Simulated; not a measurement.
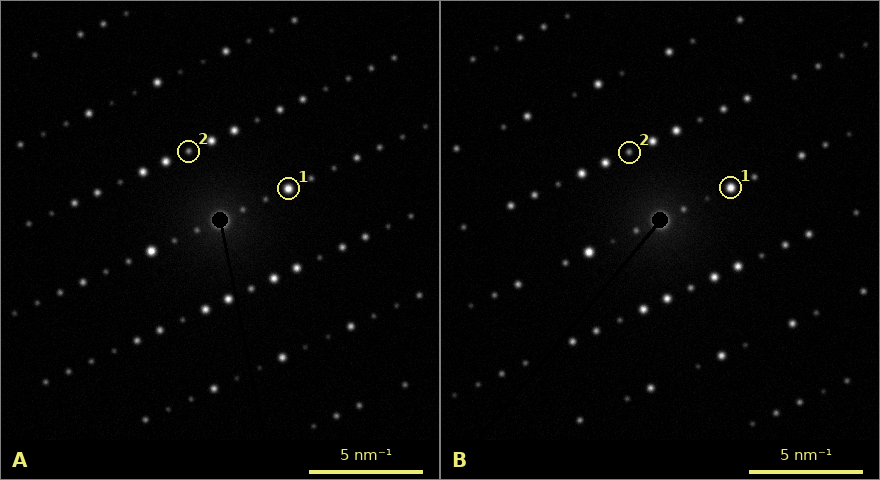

Kinematic electron diffraction patterns (120 kV, B = 0.5 Å², same scale) along [1-10] of the run's own cell, for the start and the end of one relaxation of GaSb2 with DFT PBE, scalar-relativistic, plane waves, PAW. k mesh 10×10×6. The start is a generated model structure, and the relaxation ends in the nearest stationary point of its symmetry, not necessarily the ground state. Spot 1 is 0 0 -3 and spot 2 is 1 1 0 in both.

Start structure:

```
CELL_PARAMETERS angstrom
4.28015 0.00000 0.00000
0.00000 4.28015 0.00000
0.00000 0.00000 8.69925
ATOMIC_POSITIONS crystal
Ga 0.50000 0.00000 0.35696
Ga 0.00000 0.50000 0.64304
Sb 0.00000 0.00000 0.00000
Sb 0.50000 0.50000 0.00000
Sb 0.50000 0.00000 0.69578
Sb 0.00000 0.50000 0.30422
```

### Which pattern belongs to the start structure, and which to the relaxed one?

B is the start: its cell gives d(1) = 2.900 Å, d(2) = 3.027 Å and an angle of 90.0°. A is the relaxed structure, with d(1) = 3.002 Å (+3.5 %), d(2) = 2.988 Å (-1.3 %) and 90.0°.

### What did the relaxation do to the structure and the energy?

The volume changed by +0.9 % to 26.81 Å³ an atom; with the mean shift removed, the atoms moved by up to 0.15 Å relative to the cell; the space group stayed P4/nmm (No. 129); the free energy fell by 8.7 meV an atom. Relaxed cell: a = 4.226 Å, b = 4.226 Å, c = 9.006 Å, α = 90.00°, β = 90.00°, γ = 90.00°.

Time and hardware: the PBE cell relaxation behind this (6 atoms in its input) took 3 min of wall time on one thread of Intel Xeon 6975P-C (Granite Rapids), with a peak memory of 0.8 GiB. The command was `dft run input.yaml --threads 1 --pin off --max-ram 2560MiB --backend cpu --events-out ev --progress --plain --runs-dir out`. The host was shared, and the program was a development build.
